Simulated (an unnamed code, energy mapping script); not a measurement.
# TiI2 in the CdI2 structure: energy mapping under PBE+U (3 eV), part 3 of 3

How strongly do the moments of TiI2 in the CdI2 structure couple under PBE+U (3 eV)? The plan is to run several orders and fit a Heisenberg model.

PBE with U = 3 eV on Ti d, ortho-atomic projectors; plane waves, U on orthogonalised atomic orbitals unless named otherwise, collinear spin, no spin–orbit coupling.

So far. Step 9 (Order 5: parallel, cell C of 9 atoms): The run ends ferromagnetic. For each magnetic atom its energy differs from the parallel run of the first cell by -0.07 meV, an error that one common reference would have brought in. Step 10 (Uncompensated ++− start in cell C (9 atoms)): The run ends ferrimagnetic, 7.65 meV a magnetic atom below the parallel order of its cell.

## (11) Order 7: parallel, cell D of 6 atoms

A new cell needs its own zero of energy.

Contents of input.yaml:

```yaml
crystal:
  lattice:
    - [4.214663936, 0.0, 0.0]
    - [-2.107331968, 3.650006037, 0.0]
    - [0.0, 0.0, 13.36878175]
  atoms:
    - { symbol: Ti, position: [0.0, 0.0, 0.0], spin: 1.0 }
    - { symbol: Ti, position: [0.0, 0.0, 0.5], spin: 1.0 }
    - { symbol: I, position: [0.333333333, 0.666666667, 0.12396331] }
    - { symbol: I, position: [0.333333333, 0.666666667, 0.62396331] }
    - { symbol: I, position: [0.666666667, 0.333333333, 0.37603669] }
    - { symbol: I, position: [0.666666667, 0.333333333, 0.87603669] }
magnetization:
  spin_polarized: true
kpoints:
  mp_grid: { grid: [7, 7, 2] }
hamiltonian:
  xc: pbe
  hubbard:
    sites:
      - { species: Ti, l: d, u_eff: 3.0 }
      - { site: 0, l: d, u_eff: 3.0, starting_ns: [{ spin: up, occupation_matrix: ti1_major }, { spin: down, occupation_matrix: ti1_minor }] }
      - { site: 1, l: d, u_eff: 3.0, starting_ns: [{ spin: up, occupation_matrix: ti1_major }, { spin: down, occupation_matrix: ti1_minor }] }
    projectors: ortho-atomic
    occupation_matrices:
      ti1_major:
        matrix:
          - [0.045, 0.0, 0.0, 0.0, 0.0]
          - [0.0, 0.568, 0.0, 0.0, -0.412]
          - [0.0, 0.0, 0.568, -0.412, 0.0]
          - [0.0, 0.0, -0.412, 0.577, 0.0]
          - [0.0, -0.412, 0.0, 0.0, 0.577]
      ti1_minor:
        matrix:
          - [0.031, 0.0, 0.0, 0.0, 0.0]
          - [0.0, 0.092, 0.0, 0.0, 0.048]
          - [0.0, 0.0, 0.092, 0.048, 0.0]
          - [0.0, 0.0, 0.048, 0.063, 0.0]
          - [0.0, 0.048, 0.0, 0.0, 0.063]
scf:
  occupations: { method: fermi_dirac, width: 0.05 }
output:
  eigenvalues: true
```

On the command line:

```bash
$ dft run input.yaml --threads 4 --pin off --max-ram 8192MiB --backend cpu --events-out ev --progress --plain --runs-dir out
```

Numbers of over 12 decimals in the logs are rounded to 6 here.

Output:

```text
[...]
Crystal: 6 atoms, lattice volume = 205.659 Å³
Basis set: ecut = 420 eV, 4023 PW (Γ)
Bands: 57, of which v1, the nominal top of the filled ones, is band 46 counted from 1 (45 counted from 0)
Symmetry: 24 space group operations
[...]
k-points: 16 of 98
[...]
Starting moments: Σ|m| = 2 μB on 2 of 6 sites
[...]
k-point 0 ↑: bands = [... 42 lower, 5.7637, 5.8255, 5.8255, 5.8337, 5.8337, 6.0291, 9.1360, 9.1447, ... 7 higher]
  k-point 1 ↑: bands = [... 42 lower, 5.6925, 5.6925, 5.8298, 5.8298, 5.8298, 5.8298, 9.1422, 9.1422, ... 7 higher]
  k-point 2 ↑: bands = [... 42 lower, 5.2792, 5.8259, 6.0355, 6.0749, 6.2130, 6.2412, 9.2560, 9.3452, ... 7 higher]
  k-point 15 ↓: bands = [... 42 lower, 4.9798, 4.9798, 10.1274, 10.1274, 10.5804, 10.5804, 10.9260, 10.9260, ... 7 higher]
Occupation matrices written to <dir>
[key lines of the parts left out:]
SCF converged after 13 iterations
Magnetization: 4.0000 μB (48.0000 up, 44.0000 down)
Free energy (F): -35052.414426 eV
Fermi energy:    7.950185 eV
```

The job ended after 8.3 s (4 threads of Arm Neoverse V1, shared host; peak memory 0.84 GiB).

The run ends ferromagnetic. For each magnetic atom its energy differs from the parallel run of the first cell by -0.04 meV, an error that one common reference would have brought in.

## (12) Run 8 (compensated +−; cell D, 6 atoms)

This order reverses 0 of the 6 neighbours at 4.21 Å, 2 of the 2 neighbours at 6.68 Å and 0 of the 6 neighbours at 7.30 Å, counted for an average magnetic atom.

input.yaml: that of step 11 with these lines changed.

```diff
@@ -7,3 +7,3 @@
     - { symbol: Ti, position: [0.0, 0.0, 0.0], spin: 1.0 }
-    - { symbol: Ti, position: [0.0, 0.0, 0.5], spin: 1.0 }
+    - { symbol: Ti, position: [0.0, 0.0, 0.5], spin: -1.0 }
     - { symbol: I, position: [0.333333333, 0.666666667, 0.12396331] }
@@ -22,3 +22,3 @@
       - { site: 0, l: d, u_eff: 3.0, starting_ns: [{ spin: up, occupation_matrix: ti1_major }, { spin: down, occupation_matrix: ti1_minor }] }
-      - { site: 1, l: d, u_eff: 3.0, starting_ns: [{ spin: up, occupation_matrix: ti1_major }, { spin: down, occupation_matrix: ti1_minor }] }
+      - { site: 1, l: d, u_eff: 3.0, starting_ns: [{ spin: up, occupation_matrix: ti1_minor }, { spin: down, occupation_matrix: ti1_major }] }
     projectors: ortho-atomic
```

Output:

```text
[...]
Crystal: 6 atoms, lattice volume = 205.659 Å³
Basis set: ecut = 420 eV, 4023 PW (Γ)
Bands: 57, of which v1, the nominal top of the filled ones, is band 46 counted from 1 (45 counted from 0)
Symmetry: 12 space group operations
[...]
k-points: 16 of 98
[...]
Starting moments: Σ|m| = 2 μB on 2 of 6 sites
[...]
k-point 0 ↑: bands = [... 42 lower, 5.7668, 5.8294, 5.8294, 6.0189, 9.1407, 9.8986, 10.1124, 10.1124, ... 7 higher]
  k-point 1 ↑: bands = [... 42 lower, 5.6970, 5.6970, 5.8296, 5.8296, 9.1422, 9.8966, 10.1246, 10.1246, ... 7 higher]
  k-point 2 ↑: bands = [... 42 lower, 5.5419, 5.8527, 6.0576, 6.2279, 9.3008, 9.8790, 10.0151, 10.0633, ... 7 higher]
  k-point 15 ↓: bands = [... 42 lower, 4.9102, 4.9339, 6.5292, 6.5604, 9.2956, 9.8594, 10.0615, 10.1942, ... 7 higher]
Occupation matrices written to <dir>
[key lines of the parts left out:]
SCF converged after 15 iterations
Magnetization: 0.0000 μB (46.0000 up, 46.0000 down)
Free energy (F): -35052.414348 eV
Fermi energy:    7.949096 eV
```

Elapsed: 6.3 s, on 4 threads; peak memory 0.84 GiB.

The run ends antiferromagnetic, 0.04 meV a magnetic atom above the parallel order of its cell.

## (13) Run 9 (parallel; cell E, 9 atoms)

A new cell needs its own zero of energy.

Contents of input.yaml:

```yaml
crystal:
  lattice:
    - [4.214663936, 0.0, 0.0]
    - [-2.107331968, 3.650006037, 0.0]
    - [0.0, 0.0, 20.053172625]
  atoms:
    - { symbol: Ti, position: [0.0, 0.0, 0.0], spin: 1.0 }
    - { symbol: Ti, position: [0.0, 0.0, 0.333333333], spin: 1.0 }
    - { symbol: Ti, position: [0.0, 0.0, 0.666666667], spin: 1.0 }
    - { symbol: I, position: [0.333333333, 0.666666667, 0.082642206] }
    - { symbol: I, position: [0.333333333, 0.666666667, 0.41597554] }
    - { symbol: I, position: [0.333333333, 0.666666667, 0.749308873] }
    - { symbol: I, position: [0.666666667, 0.333333333, 0.250691127] }
    - { symbol: I, position: [0.666666667, 0.333333333, 0.58402446] }
    - { symbol: I, position: [0.666666667, 0.333333333, 0.917357794] }
magnetization:
  spin_polarized: true
kpoints:
  mp_grid: { grid: [7, 7, 2] }
hamiltonian:
  xc: pbe
  hubbard:
    sites:
      - { species: Ti, l: d, u_eff: 3.0 }
      - { site: 0, l: d, u_eff: 3.0, starting_ns: [{ spin: up, occupation_matrix: ti1_major }, { spin: down, occupation_matrix: ti1_minor }] }
      - { site: 1, l: d, u_eff: 3.0, starting_ns: [{ spin: up, occupation_matrix: ti1_major }, { spin: down, occupation_matrix: ti1_minor }] }
      - { site: 2, l: d, u_eff: 3.0, starting_ns: [{ spin: up, occupation_matrix: ti1_major }, { spin: down, occupation_matrix: ti1_minor }] }
    projectors: ortho-atomic
    occupation_matrices:
      ti1_major:
        matrix:
          - [0.045, 0.0, 0.0, 0.0, 0.0]
          - [0.0, 0.568, 0.0, 0.0, -0.412]
          - [0.0, 0.0, 0.568, -0.412, 0.0]
          - [0.0, 0.0, -0.412, 0.577, 0.0]
          - [0.0, -0.412, 0.0, 0.0, 0.577]
      ti1_minor:
        matrix:
          - [0.031, 0.0, 0.0, 0.0, 0.0]
          - [0.0, 0.092, 0.0, 0.0, 0.048]
          - [0.0, 0.0, 0.092, 0.048, 0.0]
          - [0.0, 0.0, 0.048, 0.063, 0.0]
          - [0.0, 0.048, 0.0, 0.0, 0.063]
scf:
  occupations: { method: fermi_dirac, width: 0.05 }
output:
  eigenvalues: true
```

Output:

```text
[...]
Crystal: 9 atoms, lattice volume = 308.489 Å³
Basis set: ecut = 420 eV, 6025 PW (Γ)
Bands: 85, of which v1, the nominal top of the filled ones, is band 69 counted from 1 (68 counted from 0)
Symmetry: 36 space group operations
[...]
k-points: 16 of 98
[...]
Starting moments: Σ|m| = 3 μB on 3 of 9 sites
[...]
k-point 0 ↑: bands = [... 65 lower, 5.8277, 5.8277, 5.8277, 5.8277, 5.8337, 5.8337, 6.0291, 9.1393, ... 12 higher]
  k-point 1 ↑: bands = [... 65 lower, 5.7286, 5.8255, 5.8255, 5.8319, 5.8319, 5.8319, 5.8319, 9.1360, ... 12 higher]
  k-point 2 ↑: bands = [... 65 lower, 5.8259, 6.0277, 6.0500, 6.0749, 6.1984, 6.2412, 6.2421, 9.2560, ... 12 higher]
  k-point 15 ↓: bands = [... 65 lower, 5.1053, 10.1057, 10.1057, 10.1658, 10.5439, 10.5439, 10.7735, 10.8768, ... 12 higher]
Occupation matrices written to <dir>
[key lines of the parts left out:]
SCF converged after 13 iterations
Magnetization: 6.0000 μB (72.0000 up, 66.0000 down)
Free energy (F): -52578.621659 eV
Fermi energy:    7.950218 eV
```

Wall time 21 s (4 threads); peak memory 1.4 GiB; 81 s of CPU time.

The run ends ferromagnetic. For each magnetic atom its energy differs from the parallel run of the first cell by -0.04 meV, an error that one common reference would have brought in.

## (14) Uncompensated ++− start in cell E (9 atoms)

This order reverses 0 of the 6 neighbours at 4.21 Å, 1.33 of the 2 neighbours at 6.68 Å and 0 of the 6 neighbours at 7.30 Å, counted for an average magnetic atom.

input.yaml: that of step 13 with these lines changed.

```diff
@@ -8,3 +8,3 @@
     - { symbol: Ti, position: [0.0, 0.0, 0.333333333], spin: 1.0 }
-    - { symbol: Ti, position: [0.0, 0.0, 0.666666667], spin: 1.0 }
+    - { symbol: Ti, position: [0.0, 0.0, 0.666666667], spin: -1.0 }
     - { symbol: I, position: [0.333333333, 0.666666667, 0.082642206] }
@@ -26,3 +26,3 @@
       - { site: 1, l: d, u_eff: 3.0, starting_ns: [{ spin: up, occupation_matrix: ti1_major }, { spin: down, occupation_matrix: ti1_minor }] }
-      - { site: 2, l: d, u_eff: 3.0, starting_ns: [{ spin: up, occupation_matrix: ti1_major }, { spin: down, occupation_matrix: ti1_minor }] }
+      - { site: 2, l: d, u_eff: 3.0, starting_ns: [{ spin: up, occupation_matrix: ti1_minor }, { spin: down, occupation_matrix: ti1_major }] }
     projectors: ortho-atomic
```

Output:

```text
[...]
Crystal: 9 atoms, lattice volume = 308.489 Å³
Basis set: ecut = 420 eV, 6025 PW (Γ)
Bands: 85, of which v1, the nominal top of the filled ones, is band 69 counted from 1 (68 counted from 0)
Symmetry: 12 space group operations
[...]
k-points: 16 of 98
[...]
Starting moments: Σ|m| = 3 μB on 3 of 9 sites
[...]
k-point 0 ↑: bands = [... 65 lower, 5.8276, 5.8276, 5.8316, 5.8316, 6.0223, 9.1393, 9.1432, 9.8976, ... 12 higher]
  k-point 1 ↑: bands = [... 65 lower, 5.7322, 5.8275, 5.8275, 5.8318, 5.8318, 9.1389, 9.1445, 9.8975, ... 12 higher]
  k-point 2 ↑: bands = [... 65 lower, 5.8440, 6.0372, 6.0663, 6.2139, 6.2418, 9.2797, 9.3294, 9.8361, ... 12 higher]
  k-point 15 ↓: bands = [... 65 lower, 5.0655, 6.5248, 6.5596, 9.2940, 9.8601, 10.0716, 10.1477, 10.1706, ... 12 higher]
Occupation matrices written to <dir>
[key lines of the parts left out:]
SCF converged after 15 iterations
Magnetization: 2.0000 μB (70.0000 up, 68.0000 down)
Free energy (F): -52578.621581 eV
Fermi energy:    7.949560 eV
```

The job ended after 29 s (4 threads; peak memory 1.4 GiB).

The run ends ferrimagnetic, 0.03 meV a magnetic atom above the parallel order of its cell.

## (15) From energies to couplings

Each energy difference is a sum of couplings weighted by the pairs that the order reverses. A few near shells are fitted to the differences by least squares. Energies are those extrapolated to zero occupation width, not the free energies F.

Energies from the parallel order of the same cell:

```csv
order,atoms,energy (meV a magnetic atom),moments (μB),moments kept as typed,"opposed neighbours at 4.21, 6.68, 7.30 Å"
parallel in cell A,6,0.00,1.72,yes,"0, 0, 0"
compensated +− in cell A,6,-9.14,1.69,yes,"4, 0, 4"
parallel in cell B,6,0.00,1.72,yes,"0, 0, 0"
compensated +− in cell B,6,-9.14,1.69,yes,"4, 2, 4"
parallel in cell C,9,0.00,1.72,yes,"0, 0, 0"
uncompensated ++− in cell C,9,-7.65,1.68 to 1.70,yes,"4, 0, 0"
parallel in cell D,6,0.00,1.72,yes,"0, 0, 0"
compensated +− in cell D,6,0.04,1.72,yes,"0, 2, 0"
parallel in cell E,9,0.00,1.72,yes,"0, 0, 0"
uncompensated ++− in cell E,9,0.03,1.72,yes,"0, 1.33, 0"
```

Couplings from the energies, with E = −Σ J e·e over ordered pairs:

```csv
pair,distance (Å),neighbours,J (meV)
Ti–Ti,4.21,6,-0.956
Ti–Ti,6.68,2,0.00708
Ti–Ti,7.30,6,-0.187
```

These orders cannot tell some unfitted shells from fitted ones: the value at 4.21 Å holds J(4.21) + J(8.43) and the value at 7.30 Å holds J(7.30) − J(8.43); other unfitted shells add to the values wholly or in part.

Adding the shell at 7.90 Å gives -0.96, 0.0020, -0.19 and 0.0013 meV and a mean-field temperature of 17.7 K.

Limits of this fit: couplings between layers, chains or clusters are absent from the fit or under 2 % of the largest, so temperatures below mark short-range order; it ranks the two lowest orders otherwise than their energies do.

In mean field these couplings order at 17.8 K, and give a Curie–Weiss temperature of -53.0 K.

## (16) Ordering temperature by Monte Carlo

Mean field ignores fluctuations and overstates the ordering temperature, so the model is also sampled. The heat capacity peaks where order sets in.

Classical unit spins with these couplings on 12×6×6 copies of a cell that holds the lowest order (864 spins), heat-bath sweeps, cooled from random directions, 1196 sweeps to settle and 3588 measured at each temperature, averaged over 4 runs.

```csv
T (K),heat capacity (k_B a spin)
2.14,1.06
3.65,1.20
5.17,1.88
5.93,1.60
7.45,0.87
8.97,0.63
11.2,0.50
12.8,0.44
14.3,0.39
15.8,0.36
18.1,0.32
19.6,0.29
```

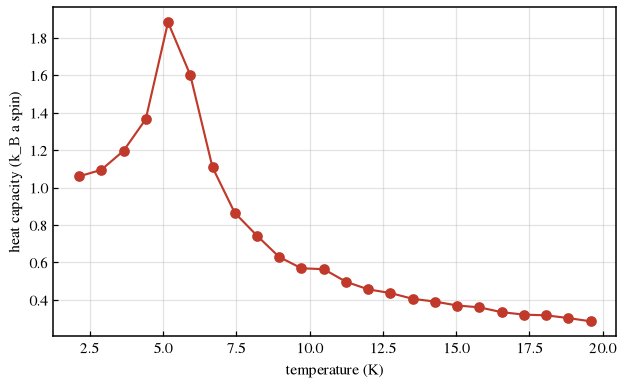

Heat capacity against temperature.

The smoothed heat capacity has a broad peak at 5.3 K. Uncoupled layers or chains point independently, so no order parameter of the whole is shown.

## (17) What came out

- lowest order tried: compensated +− in cell B
- largest fitted value (a combination of shells), Ti–Ti at 4.21 Å: -0.956 meV
- ordering temperature, mean field: 17.8 K
- heat-capacity peak, Monte Carlo: 5.3 K

**Reading.** Of the orders tried, TiI2 in the CdI2 structure prefers the order “compensated +− in cell B” under PBE+U (3 eV), with 4 of 6 neighbours at 4.21 Å, 2 of 2 neighbours at 6.68 Å and 4 of 6 neighbours at 7.30 Å opposed. The next opposed order lies only 0.00 meV higher, so the two are not resolved. The largest fitted value is -0.96 meV, at 4.21 Å. It is a combination of shells that these orders cannot split, so neither its size nor its sign can be laid on that pair alone. The orders also reverse pairs at 7.90 and 8.43 Å, which are not fitted, so the fitted values hold their part too. With 5 differences for 3 couplings the fit misses by 0.015 meV at most, a small part of the spread. In the fitted orders moments change by up to 1.9 % against the parallel run of the same cell, so their size stays put. The fitted couplings above 2 % of the largest link the moments within layers only, where isotropic couplings give no order above 0 K. The peak at 5.3 K marks where short-range order sets in on this finite lattice; real ordering needs anisotropy or weaker couplings in the other directions. The Curie–Weiss temperature is 10.0 times the peak temperature in size, a mark of frustration. The cell was built from a prototype and relaxed; a distortion that needs a larger cell, or another structure that the compound may prefer, is not captured.

[Logs and program files are shortened in this print: banners, set-up blocks, solver, clock and traceback lines can be left out without a mark of their own.]

[Logs are printed without paths, hosts, clocks, repeated set-up lines and the standing remarks that a program may print on its own settings, such as how far it seeks lower states.]

[Hosts, paths, dates, database ids (printed as entryN), source tags and the programs' standing remarks are cut or masked in the printed files.]

[Where a cell is said to come from a database of computed structures, the database is the Materials Project.]
